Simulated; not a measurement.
## La_i (8-fold void) in BaLa2S4 (I-42d): charge-transition levels and formation energies

Wanted: the transition levels of a self-interstitial in BaLa2S4 (I-42d), from a cell of 56 host atoms with 1 La put in.

Program: an electronic-structure code. Level of theory: place-levels on PBEsol runs: charge-transition levels and formation energies with image-charge correction and potential alignment at the atomic sites. Results are calculated unless marked as measured.

### Step 1. The structure

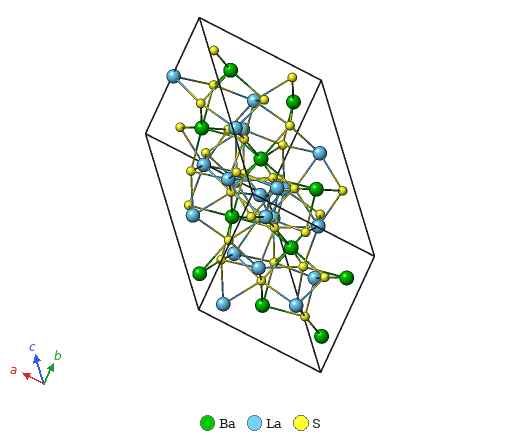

The cell as given, from a free direction (barium green, lanthanum blue, sulfur yellow). Some periodic images of atoms are drawn too.

The cell holds 57 atoms: 8 Ba, 17 La and 32 S. Cell: a = 12.447 Å, b = 12.447 Å, c = 12.477 Å, α = 59.9°, β = 59.9°, γ = 60.2°. It derives from BaLa2S4 (space group I-42d). Nearest the centre at fractional (0.504, 0.371, 0.879): La57 at 0.00 Å, S27 at 2.49 Å, S34 at 2.49 Å, S46 at 2.49 Å, S42 at 2.49 Å, Ba3 at 2.67 Å, Ba7 at 2.67 Å, La11 at 2.71 Å.

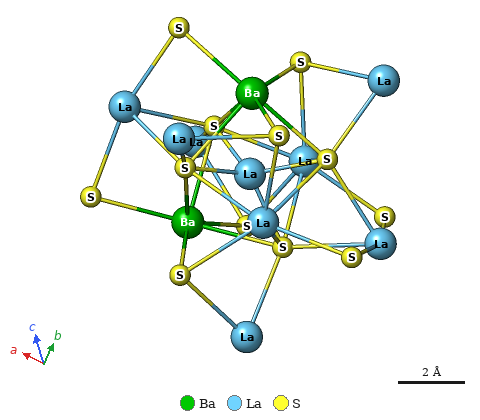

The atoms within 5 Å of the centre.

Known beforehand: the electronic dielectric constant, (7.76, 7.76, 7.54), and the static one, (20.97, 20.97, 18.13), from a response run on this crystal (DFPT, PBEsol) at that run's own cell.

The cell's shortest repeat is 12.4 Å.

### Step 2. What was run first

A transition level is the Fermi level at which two charge states cost the same, so each charge needs its own total energy, at its own relaxed structure.

Random displacements of about 0.05 Å break the site symmetry at the start, so that the relaxation can reach a distorted minimum if there is one. Forces are taken at one point at (¼, ¼, ¼). The cell holds 1 electron fewer than the neutral one, with a uniform background that keeps it neutral on the whole.

The sampling was tested on the host first: at the k-points planned (1x1x1 shifted 0.25 0.25 0.25) its energy lies 0.005 eV an atom from the dense-mesh value, under the bound of 0.02 eV set for this test; that bounds the host's error, not the defect's.

One state's input; the others differ in charge, spin, start and seed, and in occupations where the table says so.

The input, qp1.relax/input.yaml:

```yaml
crystal:
  lattice:
    - [0.0, 8.82241619, 8.7801378]
    - [8.82241619, 0.0, 8.7801378]
    - [8.82241619, 8.82241619, 0.0]
  atoms:
    - { symbol: Ba, position: [0.125, 0.625, 0.375] }
    - { symbol: Ba, position: [0.375, 0.875, 0.625] }
    - { symbol: Ba, position: [0.625, 0.125, 0.875] }
    - { symbol: Ba, position: [0.875, 0.375, 0.125] }
    - { symbol: Ba, position: [0.0, 0.0, 0.5] }
    - { symbol: Ba, position: [0.25, 0.25, 0.75] }
    - { symbol: Ba, position: [0.5, 0.5, 0.0] }
    - { symbol: Ba, position: [0.75, 0.75, 0.25] }
    - { symbol: La, position: [0.12368137, 1.00131863, 0.12631863] }
    - { symbol: La, position: [0.37368137, 0.25131863, 0.37631863] }
    - { symbol: La, position: [0.62368137, 0.50131863, 0.62631863] }
    - { symbol: La, position: [0.87368137, 0.75131863, 0.87631863] }
    - { symbol: La, position: [-0.00131863, 0.37631863, 0.37368137] }
    - { symbol: La, position: [0.24868137, 0.62631863, 0.62368137] }
    - { symbol: La, position: [0.49868137, 0.87631863, 0.87368137] }
    - { symbol: La, position: [0.74868137, 0.12631863, 0.12368137] }
    - { symbol: La, position: [0.25131863, 0.37368137, -0.00131863] }
    - { symbol: La, position: [0.50131863, 0.62368137, 0.24868137] }
    - { symbol: La, position: [0.75131863, 0.87368137, 0.49868137] }
    - { symbol: La, position: [1.00131863, 0.12368137, 0.74868137] }
    - { symbol: La, position: [0.12631863, 0.74868137, 1.00131863] }
    - { symbol: La, position: [0.37631863, -0.00131863, 0.25131863] }
    - { symbol: La, position: [0.62631863, 0.24868137, 0.50131863] }
    - { symbol: La, position: [0.87631863, 0.49868137, 0.75131863] }
    - { symbol: S, position: [0.23611748, 0.82415068, 0.34321553] }
    - { symbol: S, position: [0.48611748, 0.07415068, 0.59321553] }
    - { symbol: S, position: [0.73611748, 0.32415068, 0.84321553] }
    - { symbol: S, position: [0.98611748, 0.57415068, 0.09321553] }
    - { symbol: S, position: [0.07415068, 0.48611748, 0.84651631] }
    - { symbol: S, position: [0.32415068, 0.73611748, 0.09651631] }
    - { symbol: S, position: [0.57415068, 0.98611748, 0.34651631] }
    - { symbol: S, position: [0.82415068, 0.23611748, 0.59651631] }
    - { symbol: S, position: [0.21821553, 0.97151631, 0.86111748] }
    - { symbol: S, position: [0.46821553, 0.22151631, 0.11111748] }
    - { symbol: S, position: [0.71821553, 0.47151631, 0.36111748] }
    - { symbol: S, position: [0.96821553, 0.72151631, 0.61111748] }
    - { symbol: S, position: [0.11111748, 0.19915068, 0.22151631] }
    - { symbol: S, position: [0.36111748, 0.44915068, 0.47151631] }
    - { symbol: S, position: [0.61111748, 0.69915068, 0.72151631] }
    - { symbol: S, position: [0.86111748, 0.94915068, 0.97151631] }
    - { symbol: S, position: [0.19915068, 0.11111748, 0.46821553] }
    - { symbol: S, position: [0.44915068, 0.36111748, 0.71821553] }
    - { symbol: S, position: [0.69915068, 0.61111748, 0.96821553] }
    - { symbol: S, position: [0.94915068, 0.86111748, 0.21821553] }
    - { symbol: S, position: [0.09321553, 0.34651631, 0.57415068] }
    - { symbol: S, position: [0.34321553, 0.59651631, 0.82415068] }
    - { symbol: S, position: [0.59321553, 0.84651631, 0.07415068] }
    - { symbol: S, position: [0.84321553, 0.09651631, 0.32415068] }
    - { symbol: S, position: [0.09651631, 0.84321553, 0.73611748] }
    - { symbol: S, position: [0.34651631, 0.09321553, 0.98611748] }
    - { symbol: S, position: [0.59651631, 0.34321553, 0.23611748] }
    - { symbol: S, position: [0.84651631, 0.59321553, 0.48611748] }
    - { symbol: S, position: [0.22151631, 0.46821553, 0.19915068] }
    - { symbol: S, position: [0.47151631, 0.71821553, 0.44915068] }
    - { symbol: S, position: [0.72151631, 0.96821553, 0.69915068] }
    - { symbol: S, position: [0.97151631, 0.21821553, 0.94915068] }
  supercell: [1, 1, 1]
  defects:
    - { interstitial: { symbol: La, position: [0.503885, 0.371115, 0.878885] } }
total_charge: 1
basis:
  ecutwfc: 420
  xc_grid: 2
hamiltonian:
  xc: pbesol
kpoints:
  mp_grid: { grid: [1, 1, 1], shift: [0.25, 0.25, 0.25] }
scf:
  occupations: { method: fixed }
  max_iter: 100
output:
  forces: true
  charged_corrections:
    epsilon: [7.76, 7.76, 7.54]
    static_epsilon: [20.97, 20.97, 18.13]
relax:
  f_tol: 0.02
  max_steps: 80
  random_displacement: { amplitude: 0.05, seed: 5527 }
checkpoint:
  write: "../qp1.relax.run"
  compress: false
  write_wavefunctions: true
  write_every: 100000
```

Command:

```
dft run input.yaml --threads 4 --pin off --max-ram 14131MiB --backend cpu --events-out ev --progress --plain --runs-dir out
```

Defect states can disperse in a cell of this size, so the energy is taken again at a 2×2×2 shifted mesh, on the relaxed structure.

The run of this state that the levels use, under PBEsol:

The input, qp1.point/input.yaml:

```yaml
crystal:
  checkpoint: "../qp1.relax.run"
  host: checkpoint
total_charge: 1
basis:
  ecutwfc: 420
  xc_grid: 2
hamiltonian:
  xc: pbesol
kpoints:
  mp_grid: { grid: [2, 2, 2], shift: [0.5, 0.5, 0.5] }
scf:
  occupations: { method: fermi_dirac, width: 0.01 }
  max_iter: 100
output:
  forces: true
  eigenvalues: true
  charged_corrections:
    epsilon: [7.76, 7.76, 7.54]
    static_epsilon: [20.97, 20.97, 18.13]
    defect_position: [0.503885, 0.371115, 0.878885]
  eigenstates: { localisation: true }
  populations: true
  band_densities: [{ bands: [v1, v1] }, { bands: [c1, c1] }]
  write_density: true
  write_potential: true
  volumetric_format: npy
  elf: true
checkpoint:
  read: "../qp1.relax.run"
  write: "../qp1.point.run"
  compress: false
  write_wavefunctions: false
  write_every: 100000
```

Relaxations under PBEsol at one point at (¼, ¼, ¼); times on 4 threads of Arm Neoverse V1, shared host:

```tsv
charge	moment (μB)	occupations	outcome	steps	largest displacement against the far atoms (Å)	time
0	1	fixed	converged	14	0.38	12 min
+1	0	fixed	converged	7	0.32	2.7 min
+2	1	fixed	converged	7	0.37	5.7 min
+3	0	fixed	converged	7	0.44	2.4 min
+1	2	fixed	converged	12	0.42	10 min
```

Single points under PBEsol at a 2×2×2 shifted mesh; times on 4 threads of Arm Neoverse V1, shared host:

```tsv
charge	moment (μB)	occupations	outcome	time
0	1	fermi-dirac	converged	7.3 min
+1	0	fermi-dirac	converged	3.1 min
+2	1	fermi-dirac	converged	5.8 min
+3	0	fermi-dirac	converged	2.8 min
+1	2	fermi-dirac	converged	6.9 min
```

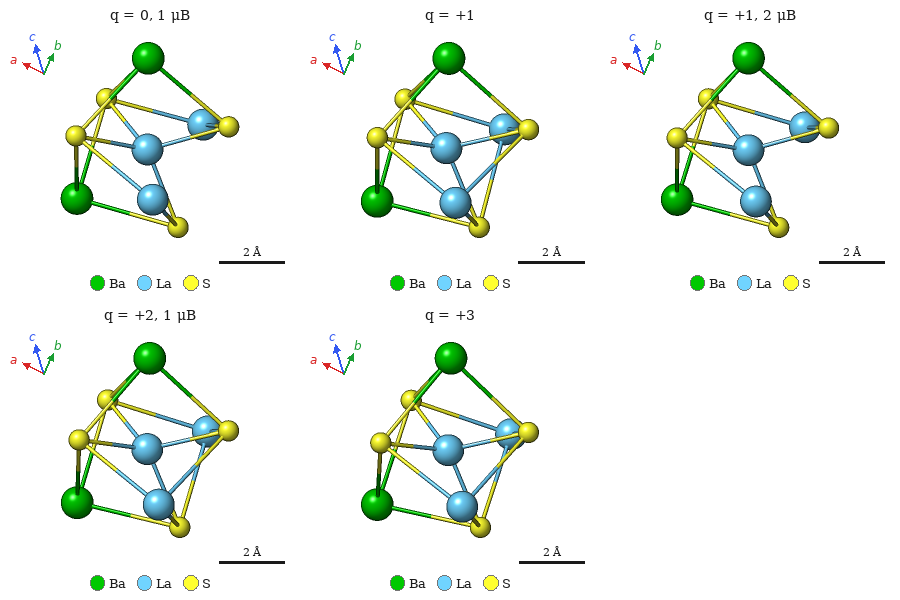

The structures near the centre after relaxation with PBEsol, by charge.

Distances (Å) from La57 to the nearest atoms after relaxation with PBEsol:

```tsv
charge	moment (μB)	1.	2.	3.	4.	5.	6.
0	1	S 2.63	S 2.65	S 2.71	S 2.73	La 2.91	Ba 3.01
+1	0	S 2.66	S 2.66	S 2.67	S 2.67	La 2.97	La 2.98
+1	2	S 2.61	S 2.63	S 2.70	S 2.71	La 2.99	Ba 3.04
+2	1	S 2.64	S 2.64	S 2.64	S 2.64	Ba 3.04	La 3.05
+3	0	S 2.61	S 2.61	S 2.62	S 2.62	Ba 3.08	Ba 3.09
```

### Step 3. place-levels, PBEsol

A charged cell interacts with its images and the background, and its potential has another zero than the host's. place-levels removes the first by a point-charge model, screened by the static dielectric constant since the ions have relaxed around the charge, and the second by comparing potentials at atoms far from the defect.

The host is a run of the defect-free crystal in the same cutoffs, grids and k-points, so that basis and sampling errors cancel in part in the differences. Its band edges come from a run of the primitive cell that searches the zone for them. Chemical potentials are energies per atom of La (dhcp), run with the same functional and cutoff.

The input, levels.point.yaml:

```yaml
host:
  run: host.point.run
  levels_from: { run: edges.point.run }
states: [q0_M1.point.run, qp1.point.run, qp2_M1.point.run, qp3.point.run, qp1_M2.point.run]
geometry_from:
  q0_M1.point.run: q0_M1.relax.run
  qp1.point.run: qp1.relax.run
  qp2_M1.point.run: qp2_M1.relax.run
  qp3.point.run: qp3.relax.run
  qp1_M2.point.run: qp1_M2.relax.run
  host.point.run: host.relax.run
chemical_potentials:
  La:
    energy: -6161.276904
    dataset: "<sha256 of the dataset>"
epsilon: [7.76, 7.76, 7.54]
static_epsilon: [20.97, 20.97, 18.13]
vertical:
  - { from: qp1.point.run, to: qp1.point_neutral.run }
  - { from: qp2_M1.point.run, to: qp2_M1.point_neutral.run }
  - { from: qp3.point.run, to: qp3.point_neutral.run }
  - { from: qp1_M2.point.run, to: qp1_M2.point_neutral.run }
```

Command:

```
dft place-levels levels.point.yaml -- --threads 4 --pin off --max-ram 14131MiB
```

Numbers of over 12 decimals in the logs are rounded to 6 here.

The program printed:

```text
[... repeated set-up lines and file paths are left out, and long positions are rounded to six places ...]
(+3/+2) 1.037 eV above the valence edge, 0.888 eV under the conduction edge
(+2/+1) 1.299 eV above the valence edge, 0.626 eV under the conduction edge
(+1/0) 1.756 eV above the valence edge, 0.169 eV under the conduction edge
formation energy of charge +3: +0.262 eV with the Fermi level at the valence edge
formation energy of charge +2: +1.299 eV with the Fermi level at the valence edge
formation energy of charge +1: +2.598 eV with the Fermi level at the valence edge
formation energy of charge 0: +4.354 eV with the Fermi level at the valence edge
vertical +1 to 0: no energy, since no alignment is typed
  the change from vertical[0].from (qp1.point.run) to vertical[0].to (qp1.point_neutral.run): by its potential at epsilon [7.76, 7.76, 7.54] it stands at 0.525 0.390 0.872, with an rms radius of about 5.7 Å (3.5 2.4 3.7 Å across the planes of the cell's [...]
vertical +2 to 0: no energy, since no alignment is typed
  the change from vertical[1].from (qp2_M1.point.run) to vertical[1].to (qp2_M1.point_neutral.run): by its potential at epsilon [7.76, 7.76, 7.54] it stands at 0.496 0.390 0.866, with an rms radius of about 4.9 Å (2.9 2.4 3.0 Å across the planes of the cell's [...]
vertical +3 to 0: no energy, since no alignment is typed
  the change from vertical[2].from (qp3.point.run) to vertical[2].to (qp3.point_neutral.run): by its potential at epsilon [7.76, 7.76, 7.54] it stands at 0.490 0.384 0.862, with an rms radius of about 4.7 Å (2.8 2.5 2.8 Å across the planes of the cell's [...]
vertical +1 to 0: no energy, since no alignment is typed
  the change from vertical[3].from (qp1_M2.point.run) to vertical[3].to (qp1_M2.point_neutral.run): by its spins about the atoms it stands at 0.512 0.415 0.834, with an rms radius of about 3.4 Å (2.0 1.7 2.1 Å across the planes of the cell's vectors); [...]
  edges by pbesol of host.levels_from (edges.point.run), its mesh sampled to repeats of 38.14 Å (the valence edge +0.079 eV and the conduction edge -0.143 eV from those of the host's own run), gap 1.925 eV; the host is sampled to repeats of 24.89 Å
  the defect's cells are sampled to repeats of 24.89 Å, like sampling
  charge +3: -180110.5952 eV with its correction of +1.989 eV, at epsilon [20.97, 20.97, 18.13], aligned at sites: +0.3816 eV, mean over 18 atomic sites at or beyond 6.22 Å from the defect at [0.5039, 0.3711, 0.8789], with -0.002429 for the charge's moments [...]
  charge +2: -180100.5898 eV with its correction of +1.154 eV, at epsilon [20.97, 20.97, 18.13], aligned at sites: +0.3897 eV, mean over 18 atomic sites at or beyond 6.22 Å from the defect at [0.5039, 0.3711, 0.8789], with +0.000000 for the charge's moments [...]
  charge +1: -180090.3224 eV with its correction of +0.491 eV, at epsilon [20.97, 20.97, 18.13], aligned at sites: +0.3977 eV, mean over 18 atomic sites at or beyond 6.22 Å from the defect at [0.5039, 0.3711, 0.8789], with +0.000000 for the charge's moments [...]
  charge 0: +0.000 eV for its dipole among its images, +0.000 omitted
  charge +1: states[4] (qp1_M2.point.run) stands 0.197 eV higher, with a moment of 2.00 μB against 0.00
  of states[3] (qp3.point.run): it parts from the run at its places by a charge that spreads by about 2.8 Å along one vector (1.8 Å or more is wide), by its potential at epsilon [7.76, 7.76, 7.54], taken for that of held ions (one typed too small widens it), [...]
  of states[2] (qp2_M1.point.run): it parts from the run at its places by a charge that spreads by about 3 Å along one vector (1.8 Å or more is wide), by its potential at epsilon [7.76, 7.76, 7.54], taken for that of held ions (one typed too small widens it), [...]
  of states[1] (qp1.point.run): it parts from the run at its places by a charge that spreads by about 3.7 Å along one vector (1.8 Å or more is wide), by its potential at epsilon [7.76, 7.76, 7.54], taken for that of held ions (one typed too small widens it), [...]
  of states[0] (q0_M1.point.run): its displacements don't fall off away from the defect: farther atoms stand 0.039 Å off the host's places. [...]
  of states[4] (qp1_M2.point.run): it parts from the run at its places by a charge that spreads by about 2.1 Å along one vector (1.8 Å or more is wide), by the spins about the atoms, where the cell does not tell a trapped carrier from a band state. [...]
  of vertical[0].from (qp1.point.run): its displacements don't fall off away from the defect: farther atoms stand 0.029 Å off the host's places. [...]
  vertical[0].to (qp1.point_neutral.run): levels filled in part (TS 0.006 eV): its energy is of no whole electron's
  of vertical[0].to (qp1.point_neutral.run): its displacements don't fall off away from the defect: farther atoms stand 0.029 Å off the host's places. [...]
  of vertical[1].from (qp2_M1.point.run): its displacements don't fall off away from the defect: farther atoms stand 0.047 Å off the host's places. [...]
  vertical[1].to (qp2_M1.point_neutral.run): levels filled in part (TS 0.006 eV): its energy is of no whole electron's
  of vertical[1].to (qp2_M1.point_neutral.run): its displacements don't fall off away from the defect: farther atoms stand 0.047 Å off the host's places. [...]
  of vertical[2].from (qp3.point.run): its displacements don't fall off away from the defect: farther atoms stand 0.059 Å off the host's places. [...]
  vertical[2].to (qp3.point_neutral.run): levels filled in part (TS 0.008 eV): its energy is of no whole electron's
  of vertical[2].to (qp3.point_neutral.run): its displacements don't fall off away from the defect: farther atoms stand 0.059 Å off the host's places. [...]
  of vertical[3].from (qp1_M2.point.run): its displacements don't fall off away from the defect: farther atoms stand 0.046 Å off the host's places. [...]
  of vertical[3].to (qp1_M2.point_neutral.run): its displacements don't fall off away from the defect: farther atoms stand 0.046 Å off the host's places. [...]
```

Wall time 0.62 s (4 threads of Arm Neoverse V1, shared host).

[end of part 1 of 2]

[Logs are printed without paths, hosts, clocks, repeated set-up lines and the standing remarks that a program may print on its own settings, such as how far it seeks lower states.]

[Hosts, paths, dates, database ids (printed as entryN), source tags and the programs' standing remarks are cut or masked in the printed files.]

[Where a table of states has a column of steps, it counts the stored structures, which are thinned; the runs took as many ionic steps or more.]

[A defect's name tells the site on which it was built; relaxed atoms can leave that site.]

[For some hosts the program warned that the k-mesh of the response run may be too coarse for force constants and the static dielectric constant; such warnings are not shown here.]
